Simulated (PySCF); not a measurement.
CH₄Cl₂Si: NMR shielding calculation

System: CH₄Cl₂Si, SMILES ClC[SiH2]Cl.
Method: GIAO PBE0/STO-3G NMR shielding, non-relativistic, gas phase (PySCF 2.14.0).

The run did not end well. The geometry comes from this level: GFN2-xTB.

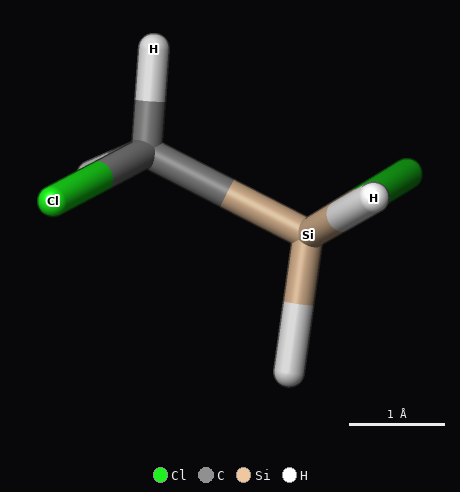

The input geometry (stick view, seen at a tilt).

Input file
```
{"job": {"kind": "nmr", "xc": "PBE0", "basis": "STO-3G", "pop": false, "scf": {"max_cycle": 3}}, "charge": 0, "multiplicity": 1}
Cl     1.927592    -1.195425    -0.293544
C      0.932075     0.225208     0.135816
Si    -0.915355    -0.190724    -0.129548
Cl    -1.958834     1.454724     0.371074
H      1.168801     0.467426     1.170494
H      1.276069     1.045090    -0.492385
H     -1.286064    -1.292759     0.749921
H     -1.135228    -0.504129    -1.536394
```

The first line tells a small driver script what to run in PySCF; the rest is the geometry in Å.

Hardware: 1 CPU thread, shared host.

Run as:
```bash
OMP_NUM_THREADS=1 python <driver script> task.json out
```

Output
```
final grid: 68120 points
cycle   1  E = -1236.1417224443  dE = -4.990e-01  |g| = 2.859e-01  |ddm| = 3.275e+00
cycle   2  E = -1236.1674865259  dE = -2.576e-02  |g| = 2.109e-01  |ddm| = 1.082e+00
cycle   3  E = -1236.1851292194  dE = -1.764e-02  |g| = 3.592e-02  |ddm| = 4.193e-01
SCF not converged, last energy = -1236.1851292194
```

What the run reported

- outcome: not converged
- total energy: −1236.185129 hartree
- HOMO: −6.30 eV
- LUMO: 3.81 eV
- dipole moment: 0.39 D
- wall time: 1.3 s
- peak memory: 0.27 GiB

Diagnosis

Some settings of this run were drawn to be unusual or wrong. The run did not converge. At least one of its steps failed, so the values that rest on that step are not results.

Hardware used: one thread of Intel Xeon Platinum 8259CL. The machine was shared with other jobs.
